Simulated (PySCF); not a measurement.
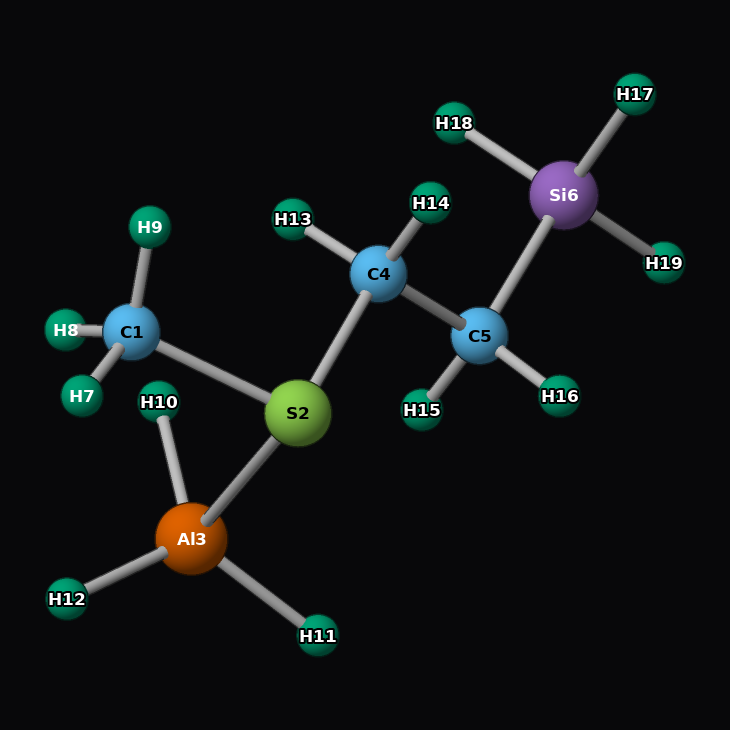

The questions are on isotropic NMR shieldings of the C atoms. Computed geometry: GFN2-xTB optimisation. No frequency run is at hand to confirm it as a minimum. Properties computed with GIAO PBE0/pcSseg-1 NMR shielding, non-relativistic, gas phase (PySCF 2.14.0).

Give the isotropic NMR shieldings of the C atoms atom by atom.

```tsv
atom	σ (ppm)
C1	158.8
C4	141.3
C5	175.3
```

The geometry is semi-empirical. Around Al, Si such bond lengths and angles can be off by a tenth of an ångström or more and by several degrees, and values that hang on the shape move with them.

Timing: the PBE0/pcSseg-1 NMR shielding run behind this (19 atoms in its input) took 31 s of wall time on one thread (processor not recorded).
